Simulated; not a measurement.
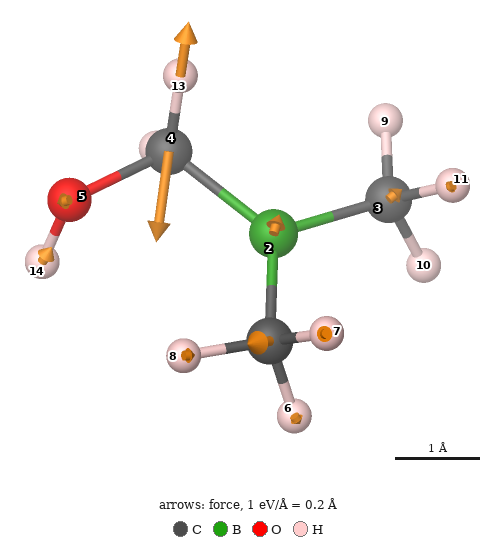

Starting geometry of C3H9BO (coarse preliminary run) with the computed forces as orange arrows. Style: ball-and-stick. Shown at a tilt.

The start comes from a force field.

All numbers below come from an electronic-structure code, RKS PBE-D4/def2-SVP. Settings: force threshold 0.03 eV/Å; at most 200 steps.

Is this structure relaxed? If not, where do the atoms go?

It isn't relaxed: the largest force vector, on a C atom, is 5.52 eV/Å. The final displacements have little in common with the starting forces (cosine between the two patterns 0.13). An H atom moves most after the best rigid fit: 0.68 Å. By element the largest moves are H 0.68 Å, C 0.15 Å, O 0.15 Å, B 0.03 Å. Some distances before and after: C–H 1.025 → 1.117 Å, B–C 1.623 → 1.580 Å, B–C 1.536 → 1.576 Å, C–O 1.461 → 1.423 Å. Among the angles between lasting bonds that change: H–C–H 115.1° → 102.5°, B–C–O 108.5° → 119.2°, B–C–H 114.3° → 106.7°. Among other motions, groups turn about B–C by about 35°, C–O by about 35°. Over 22 accepted moves (26 points after the start) the energy falls by 11.7 kcal/mol. Largest force component: 5.2 eV/Å at the start, 0.012 eV/Å at the end. The line search rejected the trial steps at points 3, 9, 14, 17 of the run, counted from 0. The run took 52 s on 4 threads of Arm Neoverse N1 (shared host).
